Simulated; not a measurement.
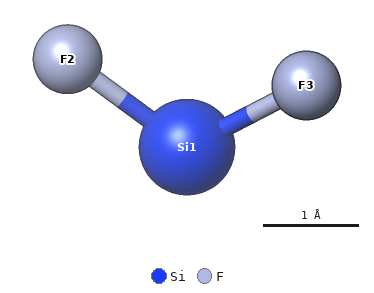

**Figure 1.** The structure as given in the input (ball-and-stick view, seen at a tilt; atoms are numbered from 1 in the order of the input). Bond lengths as drawn: F–Si 1.58 Å.

SiF$_{2}$: geometry relaxation

The run: geometry relaxation of SiF$_{2}$. Method and program: B3LYP/def2-SVP, RKS.

Figures and captions count atoms from 1; the log counts them from 0 in places.

### Input file
```yaml
crystal:
  periodic: [false, false, false]
  atoms:
    - symbol: Si
      position_ang: [-0.192800, 0.214100, -0.773500]
    - symbol: F
      position_ang: [-1.655600, -0.382400, -0.757500]
    - symbol: F
      position_ang: [-0.270900, 1.764900, -0.482300]
basis:
  gaussian:
    orbitals: def2-SVP
hamiltonian:
  xc: {name: B3LYP}
relax: {}
```

Run on 1 thread of Arm Neoverse V2, 24 GiB of memory available, shared host.

Command:
```bash
dft run molecule.yaml --threads 1 --pin off --max-ram 3480MiB --events-out events.jsonl --progress --plain --runs-dir runs
```

### Log
```
The last accepted step is kept in runs//last_step.txt (removed where the run ends without a failure and the disk answers)
Functional definition: B3LYP
  name "B3LYP"
  parameter a0 = 0.2
  parameter ax = 0.72
  parameter ac = 0.81
  exchange = (1 - a0 - ax)*slater_x + ax*b88_x + a0*exact_x
  correlation = (1 - ac)*vwn_rpa_c + ac*lyp_c
447 factors; integrals over basis functions are off by at most 3.2e-4 eV
mean field evaluation 1: about -13304.1579 eV, gradient 4.3e1 eV
mean field evaluation 2: about -13298.2793 eV, gradient 7.6e1 eV
mean field evaluation 4: about -13306.9622 eV, gradient 4.2e-1 eV
mean field evaluation 8: about -13306.9630 eV, gradient 9.2e-4 eV
mean field -13306.96302688 eV, -489.0218714542 hartree, gradient 1.1e-5 eV, S^2 0.000000; 0 other end points of the search recorded, 0 dependent functions left out
the calculation of the forces begins
reference -13306.96319218 eV, -489.0218775290 hartree; 16, 16 occupied and 30, 30 virtual orbitals, 447 factors
relax step   1: F+E_penalty+E_count = -13306.96302688 eV  Δ(F+E_penalty+E_count) = +0.000e0 eV  max|allowed force component| = 2.519e0 eV/Å  Δτ_max = 0.0000 Å  (22 SCF iters, accepted)
these checks for a lower state are left out or cut short: starts, cluster_reference, orbital_swaps, neighbouring_geometries, increment
447 factors; integrals over basis functions are off by at most 3.3e-4 eV
mean field evaluation 16: about -13307.0549 eV, gradient 2.1e-2 eV
mean field -13307.05493786 eV, -489.0252491204 hartree, gradient 2.3e-5 eV, S^2 0.000000; 0 other end points of the search recorded, 0 dependent functions left out
the calculation of the forces begins
reference -13307.05510098 eV, -489.0252551150 hartree; 16, 16 occupied and 30, 30 virtual orbitals, 447 factors
relax step   2: F+E_penalty+E_count = -13307.05493786 eV  Δ(F+E_penalty+E_count) = -9.191e-2 eV  max|allowed force component| = 1.547e0 eV/Å  Δτ_max = 0.0278 Å  (22 SCF iters, accepted)
these checks for a lower state are left out or cut short: starts, cluster_reference, orbital_swaps, neighbouring_geometries, increment
447 factors; integrals over basis functions are off by at most 3.6e-4 eV
mean field -13307.11593103 eV, -489.0274905783 hartree, gradient 6.1e-5 eV, S^2 0.000000; 0 other end points of the search recorded, 0 dependent functions left out
the calculation of the forces begins
reference -13307.11609087 eV, -489.0274964521 hartree; 16, 16 occupied and 30, 30 virtual orbitals, 447 factors
relax step   3: F+E_penalty+E_count = -13307.11593103 eV  Δ(F+E_penalty+E_count) = -6.099e-2 eV  max|allowed force component| = 2.437e-1 eV/Å  Δτ_max = 0.0667 Å  (23 SCF iters, accepted)
these checks for a lower state are left out or cut short: starts, cluster_reference, orbital_swaps, neighbouring_geometries, increment
447 factors; integrals over basis functions are off by at most 3.6e-4 eV
mean field -13307.11784062 eV, -489.0275607543 hartree, gradient 1.1e-5 eV, S^2 0.000000; 0 other end points of the search recorded, 0 dependent functions left out
the calculation of the forces begins
reference -13307.11800092 eV, -489.0275666453 hartree; 16, 16 occupied and 30, 30 virtual orbitals, 447 factors
relax step   4: F+E_penalty+E_count = -13307.11784062 eV  Δ(F+E_penalty+E_count) = -1.910e-3 eV  max|allowed force component| = 7.731e-3 eV/Å  Δτ_max = 0.0098 Å  (23 SCF iters, accepted)
447 factors; integrals over basis functions are off by at most 3.6e-4 eV
mean field evaluation 32: about -13307.1158 eV, gradient 1.4e-2 eV
```

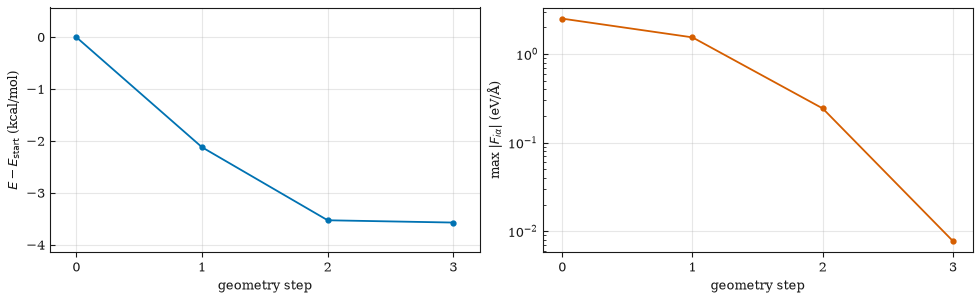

**Figure 2.** Progress of the relaxation, step by step (the first geometry is step 0 here and step 1 in the log).

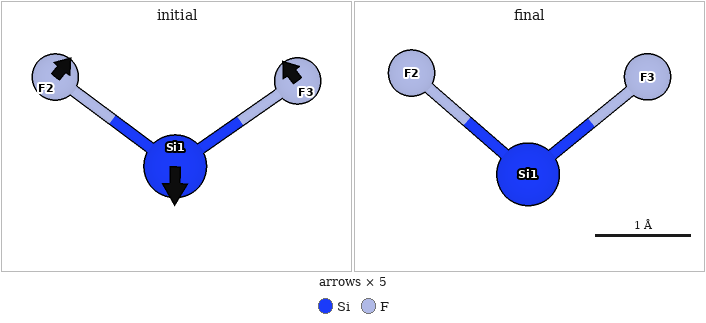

**Figure 3.** Before (left) and after (right) the relaxation, at one scale (ball-and-stick view, seen at a tilt). The black arrows give the displacements, magnified 5 times. After 3 geometry steps the energy has fallen by 3.57 kcal/mol. The largest force component goes from 2.5 to 0.0077 eV/Å. Si1 moves most after the best rigid fit: 0.085 Å. By element the largest moves are Si 0.085 Å, F 0.054 Å. Among the contacts that change: Si1–F2 1.580 → 1.631 Å. Among the angles that change: F2–Si1–F3 108.8° → 100.2°. (Atoms are counted from 1 in the order of the input.)

```
mean field -13307.11784062 eV, -489.0275607543 hartree, gradient 1.1e-5 eV, S^2 0.000000; 1 other end points of the search recorded, 0 dependent functions left out
the calculation of the forces begins
reference -13307.11800092 eV, -489.0275666453 hartree; 16, 16 occupied and 30, 30 virtual orbitals, 447 factors
Total energy: -13307.11800092 eV, -489.0275666453 hartree
Atom 0 at    -0.121792     0.170127    -0.787656 Å, force    -0.000912     0.000565     0.000182 eV/Å
Atom 1 at    -1.673023    -0.332373    -0.746828 Å, force    -0.004347    -0.007731    -0.001046 eV/Å
Atom 2 at    -0.324485     1.758845    -0.478816 Å, force     0.005259     0.007166     0.000864 eV/Å
Dipole moment:     0.212379    -0.131528    -0.042341 e Å
```

### Trajectory as extended XYZ (Å, eV, eV/Å), 4 frames, from step=1 to step=4
```
3
Properties=species:S:1:pos:R:3:forces:R:3 step=1 energy=-13306.96303
Si   -0.1928    0.2141   -0.7735    2.5193  -1.5602  -0.5023
F    -1.6556   -0.3824   -0.7575   -1.8912  -0.1993   0.1256
F    -0.2709    1.7649   -0.4823   -0.6281   1.7595   0.3767
3
Properties=species:S:1:pos:R:3:forces:R:3 step=2 energy=-13307.05494
Si   -0.1695    0.1996   -0.7782    1.5470  -0.9581  -0.3084
F    -1.6644   -0.3707   -0.7546   -1.0949  -0.0193   0.0903
F    -0.2854    1.7677   -0.4805   -0.4522   0.9774   0.2181
3
Properties=species:S:1:pos:R:3:forces:R:3 step=3 energy=-13307.11593
Si   -0.1135    0.1650   -0.7893   -0.2437   0.1511   0.0486
F    -1.6738   -0.3246   -0.7453    0.1470  -0.0364  -0.0193
F    -0.3320    1.7562   -0.4787    0.0967  -0.1147  -0.0293
3
Properties=species:S:1:pos:R:3:forces:R:3 step=4 energy=-13307.11784
Si   -0.1218    0.1701   -0.7877   -0.0009   0.0006   0.0002
F    -1.6730   -0.3324   -0.7468   -0.0043  -0.0077  -0.0010
F    -0.3245    1.7588   -0.4788    0.0053   0.0072   0.0009
```

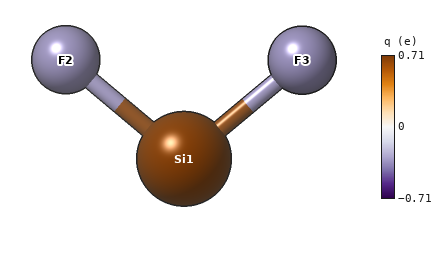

**Figure 4.** Mulliken charges, as the colour of each atom (ball-and-stick view, seen at a tilt; atoms are numbered from 1 in the order of the input). By element: Si +0.67 and F −0.34 e.

### Results in brief

```tsv
quantity	value
outcome	converged
total energy	−489.027567 hartree
basis functions	46
largest force	0.009 eV/Å
SCF solution under orbital rotations	stable
dipole moment	1.22 D
wall time	3 s
peak memory	0.09 GiB
```
